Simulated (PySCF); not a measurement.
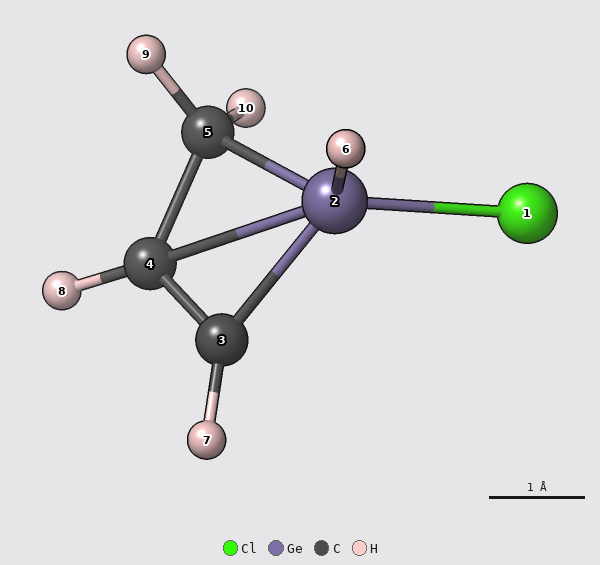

Figure 1. The structure as given in the input (ball-and-stick view, seen at a tilt; atoms are numbered from 1 in the order of the input). Sticks mark near contacts.

C₃H₅ClGe: excited-state calculation

C₃H₅ClGe, computed with TDDFT wB97X-D/def2-SVPD, vertical, gas phase, core orbitals frozen in the response (PySCF 2.14.0).

The geometry comes from this level: PBE0-D3(BJ)/def2-SVP.

## Input file
```
{"job": {"kind": "uv", "xc": "wB97X-D", "basis": "def2-SVPD", "ip": true}, "charge": 0, "multiplicity": 1}
Cl     3.445540    -0.447463     0.225236
Ge     1.442881    -0.491192     1.058281
C      0.051889    -1.282936    -0.027852
C     -0.559237    -0.087180    -0.156042
C      0.253908     0.999776     0.517316
H      1.614185    -0.874400     2.537325
H     -0.271065    -2.247833    -0.423519
H     -1.512829     0.098247    -0.671721
H     -0.270713     1.560646     1.307052
H      0.708393     1.717689    -0.183454
```

The first line tells a small driver script what to run in PySCF; the rest is the geometry in Å.

Hardware: 1 CPU thread, shared host.

Command:
```bash
OMP_NUM_THREADS=1 python <driver script> task.json out
```

## What the program printed
```
coarse grid: 41632 points
cycle   1  E = -2654.0192226856  dE = -3.168e-02  |g| = 4.921e-01  |ddm| = 4.678e+00
cycle   2  E = -2654.0356002561  dE = -1.638e-02  |g| = 4.813e-01  |ddm| = 1.332e+00
cycle   3  E = -2654.0702301649  dE = -3.463e-02  |g| = 3.036e-02  |ddm| = 7.125e-01
cycle   4  E = -2654.0704520020  dE = -2.218e-04  |g| = 1.496e-02  |ddm| = 9.953e-02
cycle   5  E = -2654.0705150864  dE = -6.308e-05  |g| = 1.896e-03  |ddm| = 4.078e-02
cycle   6  E = -2654.0705173012  dE = -2.215e-06  |g| = 8.888e-04  |ddm| = 1.039e-02
final grid: 85272 points
cycle   7  E = -2654.0699084047  dE = -1.401e-06  |g| = 1.010e-03  |ddm| = 1.152e-02
cycle   8  E = -2654.0699084370  dE = -3.226e-08  |g| = 1.018e-03  |ddm| = 3.032e-03
cycle   9  E = -2654.0699086796  dE = -2.427e-07  |g| = 1.214e-04  |ddm| = 1.469e-03
cycle  10  E = -2654.0699086850  dE = -5.417e-09  |g| = 5.534e-05  |ddm| = 2.551e-04
cycle  11  E = -2654.0699086864  dE = -1.382e-09  |g| = 1.455e-05  |ddm| = 1.818e-04
cycle  12  E = -2654.0699086865  dE = -9.595e-11  |g| = 5.975e-06  |ddm| = 4.679e-05
```

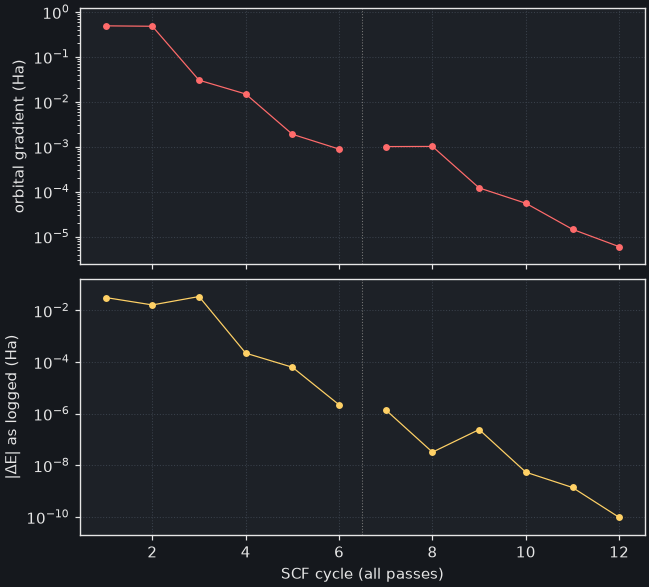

Figure 2. Convergence of the self-consistent field: orbital gradient and size of the energy change against the SCF cycle. The dotted line marks the change from a coarse to the final integration grid. The first 6 cycles use a coarse grid, the final grid takes over at cycle 7, and the field converges after 12 cycles in all.

```
converged SCF energy = -2654.0699086865

Static polarisability (au): isotropic 76.017, principal 64.757 70.517 92.777

Singlet excitations
state   eV       nm        f      main configurations
  1   6.3409    195.5   0.00633   H-2->L 0.47, H-1->L 0.27, H->L 0.15
  2   6.4722    191.6   0.00444   H-1->L 0.62, H-2->L 0.26
  3   6.7149    184.6   0.08478   H->L 0.71, H-2->L 0.10
  4   7.2577    170.8   0.01405   H-1->L+1 0.52, H-2->L+1 0.13
  5   7.3090    169.6   0.03933   H-2->L+1 0.45, H-3->L 0.18, H-1->L+1 0.12
  6   7.4105    167.3   0.01740   H->L+1 0.68
  7   7.5470    164.3   0.00708   H->L+2 0.82
  8   7.7360    160.3   0.07472   H-1->L+2 0.36, H-2->L+2 0.23, H->L+1 0.12
  9   7.8848    157.2   0.03102   H->L+4 0.58, H->L+3 0.24
 10   7.9343    156.3   0.03303   H-2->L+2 0.48, H-1->L+2 0.13, H-3->L 0.11

Triplet excitations (Tamm-Dancoff, eV): 4.3882 5.9198 6.2010 6.6907
Vertical ionisation energy (delta-SCF) = 10.0513 eV
```

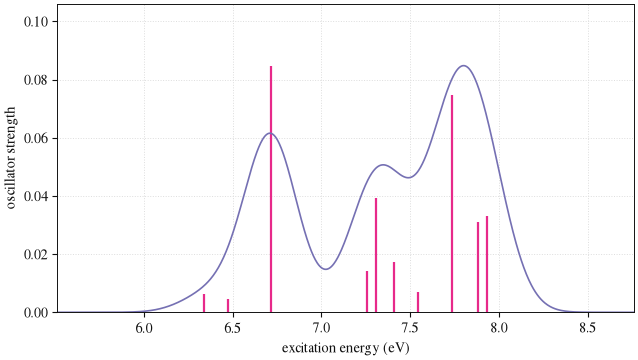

Figure 3. Computed excitations as sticks (degenerate states added up, dark ones marked on the axis), with a Gaussian envelope of 0.35 eV full width at half maximum, scaled to the tallest. Of the 10 states the lowest lies at 6.34 eV (f = 0.006); the strongest line is at 6.71 eV, or 185 nm (f = 0.085).

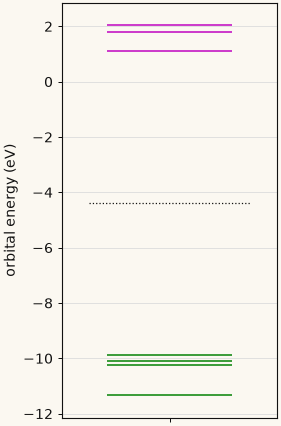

Figure 4. Orbital energies near the frontier; the dotted line parts filled from empty levels, and levels within 0.02 eV of each other stand side by side. Highest filled −9.86 eV, lowest empty 1.12 eV, 10.98 eV apart.

## Summary

```csv
quantity,value
outcome,converged
total energy,−2654.069909 hartree
HOMO,−9.86 eV
LUMO,1.12 eV
dipole moment,2.58 D
mean polarisability,76.02 a.u.
vertical ionisation energy,10.05 eV
lowest singlet excitation,6.34 eV
wall time,2.4 min
peak memory,0.83 GiB
```

## Remarks

Spin–orbit coupling is left out, which matters for the heavy atoms.

Hardware: one thread of Arm Neoverse V1. The machine was shared with other jobs.
